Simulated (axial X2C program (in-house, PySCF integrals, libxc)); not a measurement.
**RaGa: relativistic diatomic calculation**

- system: RaGa. The reference is closed-shell RaGa⁺; the roots are the vertical energy changes on adding an electron to it, which gives states of RaGa. The distance is the PBE0 minimum at charge 0.
- method: EOM-EA-CCSD, two-component X2C with atomic mean-field Coulomb and Gaunt terms, Ra dyall-acv3z, Ga dyall-acv3z (cores contracted) (axial X2C program (in-house, PySCF integrals, libxc))

### The input
```
{"zs": [88, 31], "q": 0, "bas": ["dyall-acv3z", "dyall-acv3z"], "r0": 3.25, "eom": "ea", "thr": -1.0, "nmax": 92, "grid": [1, 0.96, 1.045, 0.92, 1.09, 1.15]}
```

The line is the task of a batch: nuclear charges, charge, bases, a first guess of the distance and further settings. This report covers the levels named above. The log is that of the reference distance 3.491 Å.

The run was one of a batch that the task file lists, launched with:
```bash
python <driver script> task.json out
```

### Log
```
two-component X2C + atomic mean field  HF
basis functions 319  fitting functions 1710  grid points 5807
iter        total energy     max residual
   1     -26933.973627281     1.28e+00
   2     -26934.019697505     1.29e-02
   3     -26934.020658134     5.56e-02
   4     -26934.021270237     6.55e-03
   5     -26934.021292555     1.03e-03
   6     -26934.021297124     1.03e-03
   7     -26934.021297641     1.02e-04
   8     -26934.021297767     1.56e-04
   9     -26934.021297793     5.66e-05
  10     -26934.021297796     1.54e-06
converged
one-electron -37495.72986200  Coulomb 10690.36873309  exact exchange -515.51402120  xc functional 0.00000000  nuclear repulsion 413.51917256  atomic mean-field constant -26.66532024
correlated 12  virtual 428  natural virtual 92  E(MP2) -0.222154890  MP2 remainder -0.046769086
iter   CCSD correlation   residual
   1     -0.192537390   1.68e-01
   2     -0.200680829   8.29e-02
   3     -0.202886301   4.02e-02
   4     -0.202894163   1.74e-02
   5     -0.202938517   6.64e-03
   6     -0.202928855   3.12e-03
   7     -0.202917396   1.17e-03
   8     -0.202928398   4.65e-04
   9     -0.202927044   1.83e-04
  10     -0.202927758   8.20e-05
  11     -0.202927041   4.97e-05
  12     -0.202926952   3.80e-05
  13     -0.202926960   3.02e-05
  14     -0.202927040   2.32e-05
  15     -0.202927176   1.77e-05
  16     -0.202927130   1.17e-05
  17     -0.202927078   6.02e-06
  18     -0.202927068   2.89e-06
(T) -0.007658383021566346  T1 0.0291  D1 0.0681  max T2 0.202
EOM-EA-CCSD roots
2*Omega      energy/Eh   energy/eV  one-particle weight
    1      -0.16542868     -4.5015      0.880
    1      -0.15151976     -4.1231      0.929
    1      -0.11219515     -3.0530      0.927
    1      -0.10666944     -2.9026      0.001
    1      -0.10574457     -2.8775      0.011
    3      -0.16251752     -4.4223      0.879
    3      -0.10832085     -2.9476      0.925
    3      -0.10469983     -2.8490      0.070
    3      -0.10287930     -2.7995      0.857
    5      -0.10329863     -2.8109      0.059
    5      -0.10080047     -2.7429      0.895
    7      -0.05610070     -1.5266      0.000
```

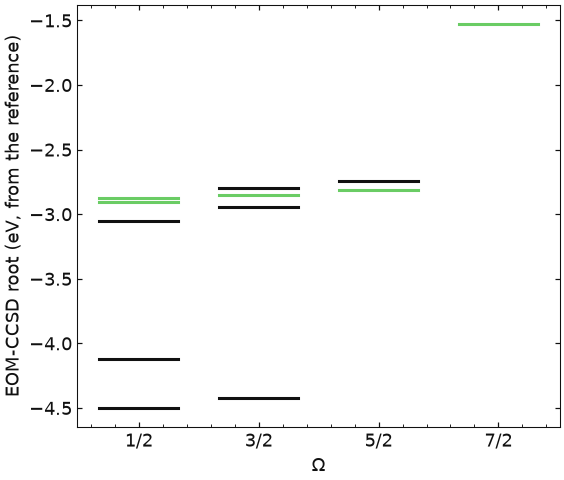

Figure 1. EOM-CCSD roots by Ω at 3.49 Å; roots whose one-particle weight is under 0.8 have the second colour. The lowest has Ω = 1/2 and lies at −4.502 eV, with one-particle weight 0.88. 5 of the 12 roots are less well described at this level.

### Key numbers

- outcome: converged
- HF energy of the reference RaGa⁺: −26934.02130 hartree
- MP2 energy of the reference RaGa⁺: −26934.24345 hartree
- CCSD energy of the reference RaGa⁺ (with the MP2 share of the virtual spinors left out of the coupled-cluster step): −26934.27099 hartree
- CCSD(T) energy of the reference RaGa⁺: −26934.27865 hartree
- T1 diagnostic (spinor form; for a closed shell √2 times the usual value): 0.029
- hardware: 1 thread of Arm Neoverse V2, 24 GiB of memory available, shared host
- wall time: 20 s
- peak memory: 0.96 GiB
